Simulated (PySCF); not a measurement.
Single-point calculation of Ge2

Ge2, multiplicity 3, computed with UHF/cc-pvdz, gradient (PySCF 2.14.0).

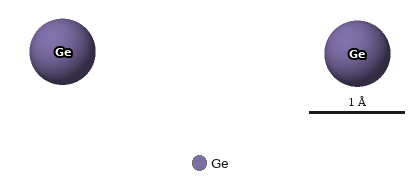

Fig. 1: The input geometry (ball-and-stick view, seen at a tilt).

Summary:

```tsv
quantity	value
outcome	converged
SCF energy	−4150.556402 hartree
⟨S²⟩	2.008
dipole moment	0.00 D
hardware	1 CPU thread, shared host
wall time	5.1 s
```

Input:
```python
from pyscf import gto, scf

mol = gto.M(
    atom='Ge 0 0 0; Ge 0 0 3.132',
    basis='cc-pvdz',
    charge=0,
    spin=2,
    verbose=3,
)
mf = scf.UHF(mol)
mf.kernel()
mf.nuc_grad_method().kernel()
mf.dip_moment()
print('orbital energies (hartree):', [e[max(0, n-3):n+3].round(4) for e, n in zip(mf.mo_energy, mol.nelec)])
```

Run as:
```bash
python input.py
```

Output:
```
WARN: HOMO -0.0852518579692593 >= LUMO -0.0852518579692603

converged SCF energy = -4150.55640157823  <S^2> = 2.0083008  2S+1 = 3.0055288
--------------- UHF gradients ---------------
         x                y                z
0 Ge    -0.0000000000     0.0000000000    -0.0656294414
1 Ge     0.0000000000    -0.0000000000     0.0656294414
----------------------------------------------
Dipole moment(X, Y, Z, Debye): -0.00000, -0.00000, -0.00000
orbital energies (hartree): [array([-0.2614, -0.2411, -0.2411, -0.0366, -0.0366,  0.0584]), array([-0.5636, -0.5025, -0.2463,  0.0161,  0.0161,  0.0597])]
```
